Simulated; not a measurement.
# SeF4+ (doublet): energies up the ladder

The task, for SeF4+ (doublet): energies up the ladder. Charge +1. Spin multiplicity 2.

Method: the levels named in each step.

### Step 1. The starting structure

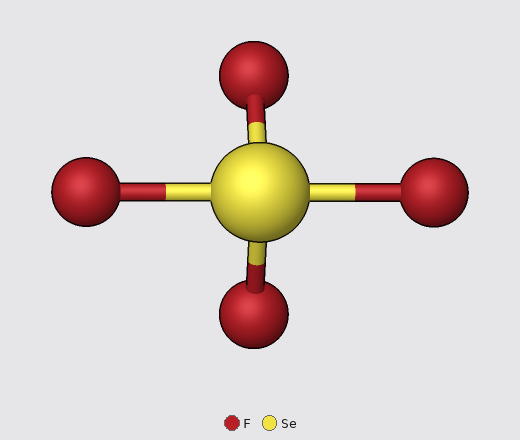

The starting structure, seen from a chosen angle (fluorine red, selenium yellow).

Coordinates:

```xyz
5

F     1.4181   -1.1209    0.3969
Se    0.1683    0.0887   -0.1820
F    -0.9516   -1.1155   -0.2635
F    -0.0727    0.5758    1.3720
F    -1.0929    1.2922   -0.7488
```

### Step 2. A rough first relaxation, PBE-D4/def2-SVP

Contents of input.yaml:

```yaml
crystal:
  periodic: [false, false, false]
  atoms:
    - { symbol: F, position_ang: [1.41807, -1.12091, 0.39691] }
    - { symbol: Se, position_ang: [0.1683, 0.08868, -0.182] }
    - { symbol: F, position_ang: [-0.95165, -1.11549, -0.26346] }
    - { symbol: F, position_ang: [-0.07275, 0.57585, 1.37203] }
    - { symbol: F, position_ang: [-1.09293, 1.29219, -0.74876] }
magnetization:
  spin_polarized: true
  initial_magnetization: 1
total_charge: 1
basis:
  gaussian: { orbitals: def2-SVP }
hamiltonian:
  xc: pbe
  dispersion: d4
relax:
  f_tol: 0.03
  max_steps: 200
```

Command:

```console
> dft run input.yaml --threads 4 --pin off --max-ram 10240MiB --backend cpu --events-out ev --progress --plain --runs-dir out
```

Log, shortened:

```text
Warning: RAYON_NUM_THREADS=4 ignored (pool sized by the plan → 4); use --threads N
[...]
Functional definition: PBE
[...]
938 factors; their error is unknown
[...]
mean field -76167.43326317 eV, -2799.1015442809 hartree, gradient 5.3e-5 eV, S^2 0.753795; 3 other end points of the search recorded, 0 dependent functions left out
[...]
reference -76167.43327623 eV, -2799.1015447608 hartree; 35, 34 occupied and 53, 54 virtual orbitals, 938 factors
relax step   1: F+E_penalty+E_count = -76167.51508369 eV  Δ(F+E_penalty+E_count) = +0.000e0 eV  max|allowed force component| = 1.846e0 eV/Å  Δτ_max = 0.0000 Å  (95 SCF iters, accepted)
[...]
relax step   4: F+E_penalty+E_count = -76167.91166777 eV  Δ(F+E_penalty+E_count) = -2.798e-2 eV  max|allowed force component| = 1.019e-1 eV/Å  Δτ_max = 0.0390 Å  (32 SCF iters, accepted)
[...]
relax step   5: F+E_penalty+E_count = -76167.91230983 eV  Δ(F+E_penalty+E_count) = -6.421e-4 eV  max|allowed force component| = 2.022e-2 eV/Å  Δτ_max = 0.0080 Å  (29 SCF iters, accepted)
938 factors; their error is unknown
[...]
mean field -76167.83099006 eV, -2799.1161604745 hartree, gradient 2.8e-5 eV, S^2 0.752602; 1 other end points of the search recorded, 0 dependent functions left out
[...]
reference -76167.83100356 eV, -2799.1161609707 hartree; 35, 34 occupied and 53, 54 virtual orbitals, 938 factors
Total energy: -76167.91232333 eV, -2799.1191494171 hartree
Atom 0 at     1.484931    -0.993539     0.229374 Å, force    -0.020217     0.010983    -0.000496 eV/Å
Atom 1 at     0.090491     0.047674    -0.097898 Å, force     0.007225     0.003837    -0.007806 eV/Å
Atom 2 at    -1.059414    -1.197154    -0.199466 Å, force     0.003787     0.004412     0.000995 eV/Å
Atom 3 at    -0.144701     0.562846     1.502565 Å, force     0.000329    -0.002256    -0.005475 eV/Å
Atom 4 at    -0.902266     1.300493    -0.859854 Å, force     0.008876    -0.016976     0.012782 eV/Å
Dipole moment:     0.161168     0.084901    -0.174410 e Å
```

It took 7 s on 4 threads of Arm Neoverse V1, shared host; peak memory 0.17 GiB.

Relaxation path:

| step | energy from step 1 (eV) | largest force component (eV/Å) |
| --- | --- | --- |
| 1 | 0.0000 | 1.8459 |
| 2 | -0.2797 | 0.8236 |
| 3 | -0.3686 | 0.5099 |
| 4 | -0.3966 | 0.1019 |
| 5 | -0.3972 | 0.0202 |

Step 1 is the start.

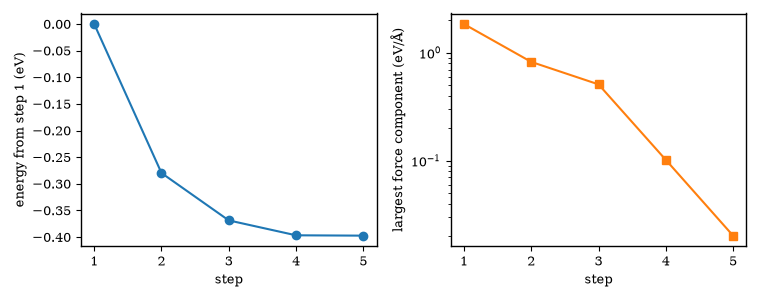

Energy and largest force along the relaxation.

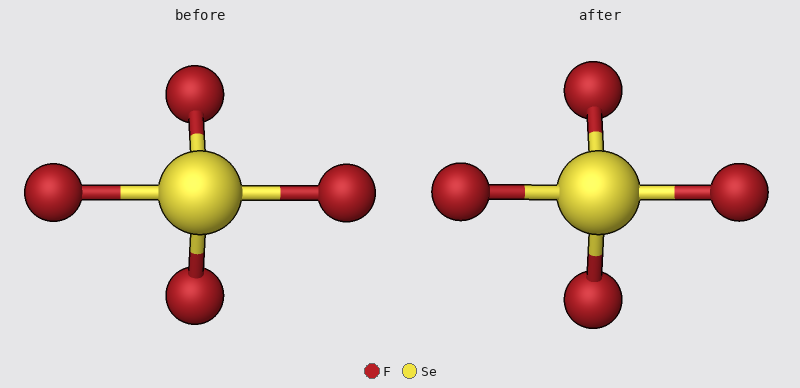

The structure before (left) and after (right) the relaxation, drawn at the same scale.

Before: Bond lengths: F1–Se2 1.833 Å, Se2–F3 1.646 Å, Se2–F4 1.646 Å, Se2–F5 1.833 Å. Angles: F1–Se2–F3 89.8°, F1–Se2–F4 89.8°, F1–Se2–F5 179.4°, F3–Se2–F4 99.4°, F3–Se2–F5 89.8°, F4–Se2–F5 89.8°.

After: Bond lengths: F1–Se2 1.771 Å, Se2–F3 1.698 Å, Se2–F4 1.698 Å, Se2–F5 1.771 Å. Angles: F1–Se2–F3 96.5°, F1–Se2–F4 96.5°, F1–Se2–F5 159.6°, F3–Se2–F4 100.7°, F3–Se2–F5 96.5°, F4–Se2–F5 96.5°.

### Step 3. Relaxation, PBE0-D4/def2-TZVPP

Contents of input.yaml:

```yaml
crystal:
  periodic: [false, false, false]
  atoms:
    - { symbol: F, position_ang: [1.48493053, -0.99353868, 0.22937445] }
    - { symbol: Se, position_ang: [0.09049055, 0.04767425, -0.09789825] }
    - { symbol: F, position_ang: [-1.05941365, -1.19715438, -0.19946626] }
    - { symbol: F, position_ang: [-0.14470126, 0.56284557, 1.5025645] }
    - { symbol: F, position_ang: [-0.90226616, 1.30049324, -0.85985444] }
magnetization:
  spin_polarized: true
  initial_magnetization: 1
total_charge: 1
basis:
  gaussian: { orbitals: def2-TZVPP }
hamiltonian:
  xc: pbe0
  dispersion: d4
relax:
  f_tol: 0.002
  max_steps: 150
```

Command:

```console
> dft run input.yaml --threads 4 --pin off --max-ram 10240MiB --backend cpu --events-out ev --progress --plain --runs-dir out
```

Log, shortened:

```text
Warning: RAYON_NUM_THREADS=4 ignored (pool sized by the plan → 4); use --threads N
[...]
Functional definition: PBE0
[...]
1036 factors; their error is unknown
[...]
mean field -76190.94020159 eV, -2799.9654083344 hartree, gradient 4.1e-5 eV, S^2 0.762083; 0 other end points of the search recorded, 0 dependent functions left out
[...]
reference -76190.94021740 eV, -2799.9654089155 hartree; 35, 34 occupied and 137, 138 virtual orbitals, 1036 factors
relax step   1: F+E_penalty+E_count = -76191.00743528 eV  Δ(F+E_penalty+E_count) = +0.000e0 eV  max|allowed force component| = 1.849e0 eV/Å  Δτ_max = 0.0000 Å  (37 SCF iters, accepted)
[...]
relax step   6: F+E_penalty+E_count = -76191.19414857 eV  Δ(F+E_penalty+E_count) = -1.086e-4 eV  max|allowed force component| = 1.040e-2 eV/Å  Δτ_max = 0.0032 Å  (39 SCF iters, accepted)
[...]
relax step   7: F+E_penalty+E_count = -76191.19415352 eV  Δ(F+E_penalty+E_count) = -4.955e-6 eV  max|allowed force component| = 7.236e-4 eV/Å  Δτ_max = 0.0005 Å  (40 SCF iters, accepted)
1036 factors; their error is unknown
[...]
mean field -76191.12609536 eV, -2799.9722398044 hartree, gradient 2.4e-5 eV, S^2 0.758598; 1 other end points of the search recorded, 0 dependent functions left out
[...]
reference -76191.12611105 eV, -2799.9722403811 hartree; 35, 34 occupied and 137, 138 virtual orbitals, 1036 factors
Total energy: -76191.19416922 eV, -2799.9747414724 hartree
Atom 0 at     1.425533    -0.978351     0.245592 Å, force    -0.000456     0.000300    -0.000065 eV/Å
Atom 1 at     0.092867     0.048926    -0.100470 Å, force     0.000669     0.000352    -0.000724 eV/Å
Atom 2 at    -1.017942    -1.155044    -0.201668 Å, force    -0.000304    -0.000248     0.000144 eV/Å
Atom 3 at    -0.132233     0.549150     1.446394 Å, force    -0.000179    -0.000006     0.000378 eV/Å
Atom 4 at    -0.899184     1.255639    -0.815129 Å, force     0.000270    -0.000398     0.000266 eV/Å
Dipole moment:     0.160571     0.084588    -0.173763 e Å
```

Wall time 30 s (4 threads of Arm Neoverse V1, shared host); peak memory 0.56 GiB.

The steps of the relaxation:

| step | E - E(step 1) (eV) | largest force component (eV/Å) |
| --- | --- | --- |
| 1 | 0.0000 | 1.8493 |
| 2 | -0.1377 | 0.9351 |
| 3 | -0.1850 | 0.1498 |
| 4 | -0.1862 | 0.0249 |
| 5 | -0.1866 | 0.0242 |
| 6 | -0.1867 | 0.0104 |
| 7 | -0.1867 | 0.0007 |

Step 1 is the start.

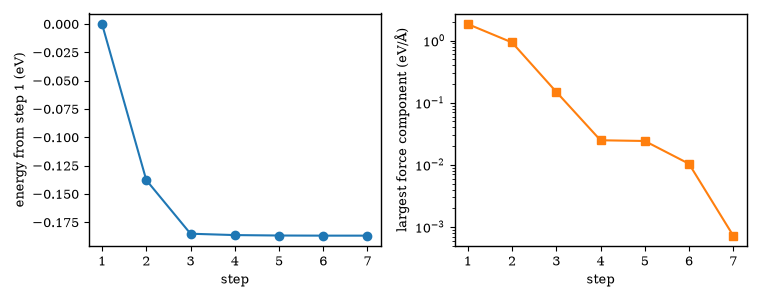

Energy and largest force along the relaxation.

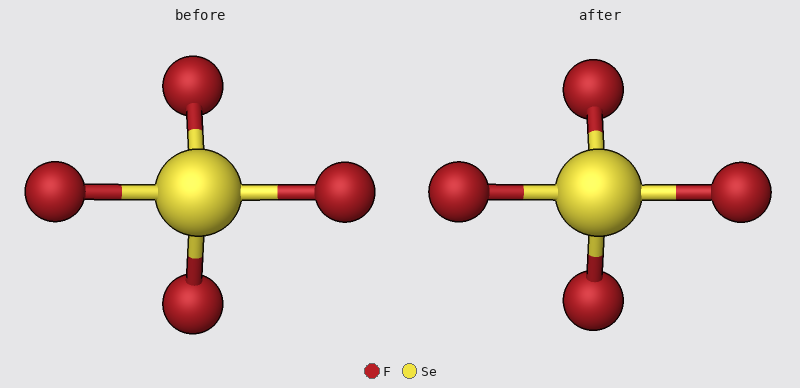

Before and after, at one scale.

Before: Bond lengths: F1–Se2 1.771 Å, Se2–F3 1.698 Å, Se2–F4 1.698 Å, Se2–F5 1.771 Å. Angles: F1–Se2–F3 96.5°, F1–Se2–F4 96.5°, F1–Se2–F5 159.6°, F3–Se2–F4 100.7°, F3–Se2–F5 96.5°, F4–Se2–F5 96.5°.

After: Bond lengths: F1–Se2 1.718 Å, Se2–F3 1.641 Å, Se2–F4 1.641 Å, Se2–F5 1.718 Å. Angles: F1–Se2–F3 95.7°, F1–Se2–F4 95.7°, F1–Se2–F5 162.2°, F3–Se2–F4 100.9°, F3–Se2–F5 95.7°, F4–Se2–F5 95.7°.

### Step 4. Frequencies, PBE0-D4/def2-TZVPP

Contents of input.yaml:

```yaml
crystal:
  periodic: [false, false, false]
  atoms:
    - { symbol: F, position_ang: [1.42553271, -0.97835112, 0.24559202] }
    - { symbol: Se, position_ang: [0.0928665, 0.04892575, -0.10046977] }
    - { symbol: F, position_ang: [-1.01794197, -1.1550436, -0.20166778] }
    - { symbol: F, position_ang: [-0.13223313, 0.54914982, 1.44639406] }
    - { symbol: F, position_ang: [-0.8991841, 1.25563915, -0.81512853] }
magnetization:
  spin_polarized: true
  initial_magnetization: 1
total_charge: 1
basis:
  gaussian: { orbitals: def2-TZVPP }
hamiltonian:
  xc: pbe0
  dispersion: d4
phonons: {}
```

Command:

```console
> dft run input.yaml --threads 4 --pin off --max-ram 10240MiB --backend cpu --events-out ev --progress --plain --runs-dir out
```

Log, shortened:

```text
Warning: RAYON_NUM_THREADS=4 ignored (pool sized by the plan → 4); use --threads N
[...]
[... 1 set-up line as earlier in the session ...]
[...]
1036 factors; their error is unknown
[...]
mean field -76191.12609536 eV, -2799.9722398044 hartree, gradient 1.9e-5 eV, S^2 0.758598; 0 other end points of the search recorded, 0 dependent functions left out
[...]
reference -76191.12611105 eV, -2799.9722403811 hartree; 35, 34 occupied and 137, 138 virtual orbitals, 1036 factors
[...]
1036 factors; their error is unknown
mean field -76191.12606510 eV, -2799.9722386925 hartree, gradient 2.3e-6 eV, S^2 0.758560; 0 other end points of the search recorded, 0 dependent functions left out
[...]
reference -76191.12608080 eV, -2799.9722392691 hartree; 35, 34 occupied and 137, 138 virtual orbitals, 1036 factors
[...]
1036 factors; their error is unknown
[...]
1036 factors; their error is unknown
mean field -76191.12608341 eV, -2799.9722393654 hartree, gradient 2.0e-6 eV, S^2 0.758600; 0 other end points of the search recorded, 0 dependent functions left out
[...]
reference -76191.12609911 eV, -2799.9722399420 hartree; 35, 34 occupied and 137, 138 virtual orbitals, 1036 factors
Total energy: -76191.19416922 eV, -2799.9747414724 hartree
Atom 0 at     1.425533    -0.978351     0.245592 Å, force    -0.000454     0.000298    -0.000064 eV/Å
Atom 1 at     0.092867     0.048926    -0.100470 Å, force     0.000670     0.000353    -0.000725 eV/Å
Atom 2 at    -1.017942    -1.155044    -0.201668 Å, force    -0.000305    -0.000248     0.000145 eV/Å
Atom 3 at    -0.132233     0.549150     1.446394 Å, force    -0.000179    -0.000006     0.000379 eV/Å
Atom 4 at    -0.899184     1.255639    -0.815129 Å, force     0.000268    -0.000395     0.000265 eV/Å
Dipole moment:     0.160571     0.084587    -0.173763 e Å
Vibrations: 186.93 192.65 297.48 330.40 351.81 592.74 612.16 829.45 840.59 cm⁻¹, zero-point energy 0.262488 eV
```

It took 31 s on 4 threads of Arm Neoverse V1, shared host; peak memory 0.55 GiB.

Harmonic frequencies (cm⁻¹; negative: imaginary): 187, 193, 297, 330, 352, 593, 612, 829, 841.

### Step 5. Single point, PBE-D4/def2-TZVPP

input.yaml: that of step 4 with these lines changed.

```diff
@@ -15,4 +15,3 @@
 hamiltonian:
-  xc: pbe0
+  xc: pbe
   dispersion: d4
-phonons: {}
```

Command:

```console
> dft run input.yaml --threads 4 --pin off --max-ram 10240MiB --backend cpu --events-out ev --progress --plain --runs-dir out
```

Log:

```text
Warning: RAYON_NUM_THREADS=4 ignored (pool sized by the plan → 4); use --threads N
Engine: dft, aarch64-unknown-linux-gnu
[... 1 set-up line as earlier in the session ...]
  parameter kappa = 0.804
  parameter beta = 0.06672455060314922
  exchange = pbe_x(kappa = kappa, mu = beta*pi^2/3)
  correlation = pbe_c(beta = beta)
1011 factors; their error is unknown
mean field evaluation 1: about -76174.0284 eV, gradient 7.7e1 eV
mean field evaluation 2: about -76097.8379 eV, gradient 1.8e2 eV
mean field evaluation 4: about -76188.5418 eV, gradient 2.2e1 eV
mean field evaluation 8: about -76189.9414 eV, gradient 1.7e-1 eV
mean field evaluation 16: about -76189.9090 eV, gradient 2.2e-4 eV
mean field -76189.90898554 eV, -2799.9275118435 hartree, gradient 1.4e-5 eV, S^2 0.752417; 0 other end points of the search recorded, 0 dependent functions left out
reference -76189.90900661 eV, -2799.9275126176 hartree; 35, 34 occupied and 137, 138 virtual orbitals, 1011 factors
Total energy: -76189.99150851 eV, -2799.9305445066 hartree
```

It took 2.1 s on 4 threads of Arm Neoverse V1, shared host; peak memory 0.23 GiB.

### Step 6. Single point, r2SCAN-D4/def2-TZVPP

input.yaml: that of step 5 with these lines changed.

```diff
@@ -15,3 +15,3 @@
 hamiltonian:
-  xc: pbe
+  xc: r2scan
   dispersion: d4
```

Command:

```console
> dft run input.yaml --threads 4 --pin off --max-ram 10240MiB --backend cpu --events-out ev --progress --plain --runs-dir out
```

Log:

```text
Warning: RAYON_NUM_THREADS=4 ignored (pool sized by the plan → 4); use --threads N
[... 1 set-up line as earlier in the session ...]
Functional definition: r2SCAN
  parameter k0 = 0.174
  parameter k1 = 0.065
  parameter a1 = 4.9479
  exchange = r2scan_x(k0 = k0, k1 = k1, a1 = a1)
  correlation = r2scan_c
1011 factors; their error is unknown
mean field evaluation 1: about -76190.6474 eV, gradient 7.2e1 eV
mean field evaluation 2: about -76137.2461 eV, gradient 1.5e2 eV
mean field evaluation 4: about -76204.1556 eV, gradient 1.5e1 eV
mean field evaluation 8: about -76204.8041 eV, gradient 2.3e-1 eV
mean field evaluation 16: about -76204.7713 eV, gradient 9.0e-4 eV
mean field -76204.77131103 eV, -2800.4736922310 hartree, gradient 3.9e-5 eV, S^2 0.756727; 0 other end points of the search recorded, 0 dependent functions left out
reference -76204.77131667 eV, -2800.4736924385 hartree; 35, 34 occupied and 137, 138 virtual orbitals, 1011 factors
Total energy: -76204.78988020 eV, -2800.4743746355 hartree
```

Run time: 4.8 s. Hardware: 4 threads of Arm Neoverse V1, shared host; peak memory 0.28 GiB.

(Part 1 of 2 ends here.)
